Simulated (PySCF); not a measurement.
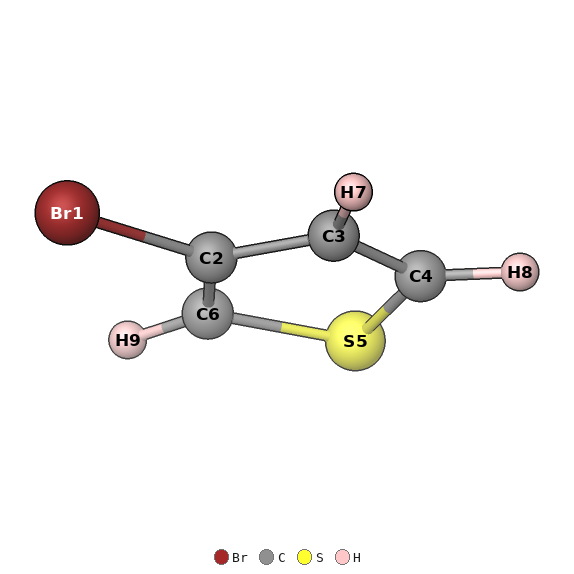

Atoms fade into the background with distance from the viewer. The computed structure is the end point of a GFN2-xTB optimisation. No frequency run is at hand to confirm it as a minimum.

What is the conformation of the ring C2–C3–C4–S5–C6?

It is planar. The Cremer–Pople amplitude Q is 0.00 Å.

Give the torsion angles round the ring, beginning with the bond from its second to its third atom.

0°, 0°, 0°, 0°, 0°.

Run time: the TDDFT CAM-B3LYP/def2-SVPD run behind this (9 atoms in its input) took 28 s of wall time on one thread (processor not recorded).
